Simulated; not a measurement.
# Density of states of amorphous 83SiO₂-17PbO (mol %)

Amorphous 83SiO₂-17PbO (mol %). The cell has 150 atoms. It was melted and quenched with a classical force field, with Sr in place of Pb, then relaxed with the functional used here. Computed with PBE (a plane-wave cutoff of 420 eV and the Γ point alone). The curves show what each element contributes.

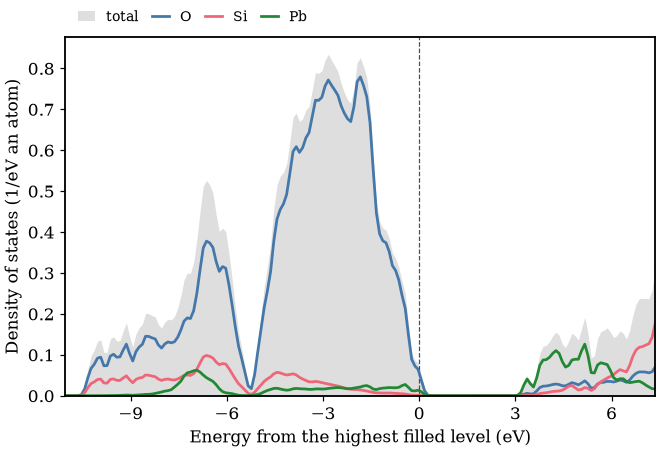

Filled and empty levels are 3.4 eV apart. Only the Γ point was run; other k-points may narrow this a little. The uppermost 1.5 eV of filled states are almost all O p. In the first eV above the gap, Pb p has the largest share (about 70 %). Above the gap the curves fall short of the total, since atomic orbitals describe the empty states only in part. PBE as a rule gives too small a gap. Spin–orbit coupling is left out. Another cell of the same composition would give somewhat different levels, above all at the edges of the gap, where single levels can stand apart from the rest.

Cost of the run (SCF and DOS, PBE, Si44Pb9O97, 150 atoms, k-mesh 1×1×1, cutoff 420 eV): 1.8 min of wall time on 8 threads of Intel Xeon at 2.10GHz (Emerald Rapids), shared host.
